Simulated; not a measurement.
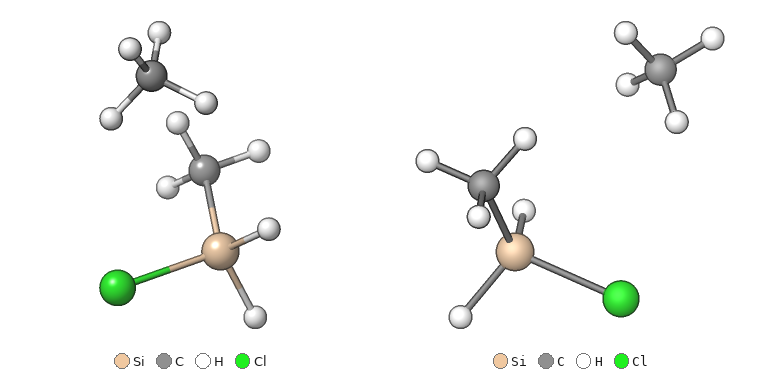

Both panels show the same species.

The geometry was computed by an optimisation with PBE0-D4/def2-TZVP. No frequency run is at hand to confirm it as a minimum.

Question: Count the atoms of each element.

Answer: C2H9ClSi, 13 atoms: 2 carbon, 9 hydrogen, 1 chlorine and 1 silicon. Judged by distances it falls into 2 fragments: CH5ClSi, CH4.

Question: How many bonds of each kind are drawn?

Answer: 7 C–H, 2 Si–H, 1 C–Si, 1 Cl–Si. Sticks follow a distance rule.

Cost: the PBE0-D4/def2-TZVP run behind this (13 atoms in its input) needed 75 s of wall time on 8 threads of Arm Neoverse V2. The host was shared, and the program was a development build.
